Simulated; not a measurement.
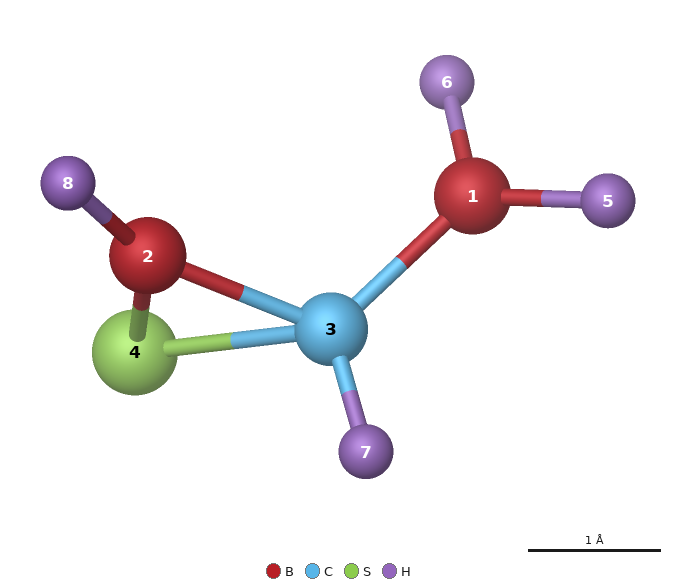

The atoms are numbered. The geometry was computed by an optimisation with PBE0-D4/def2-TZVP. No frequency run is at hand to confirm it as a minimum.

How are the neighbours of atom 1 arranged?

Answer. B1 has 3 neighbours (C3 at 1.52, H5 at 1.20, H6 at 1.20 Å); the arrangement is trigonal planar.

Which bond is the longest?

Answer. C3–S4, 1.884 Å.

What is the dihedral angle B1–C3–S4–B2?

Answer. 105° in size, that is anticlinal.

Time and hardware: the PBE0-D4/def2-TZVP run behind this (8 atoms in its input) needed 21 s on 2 threads of Arm Neoverse V1. The host was shared with other jobs. The program was a development build.
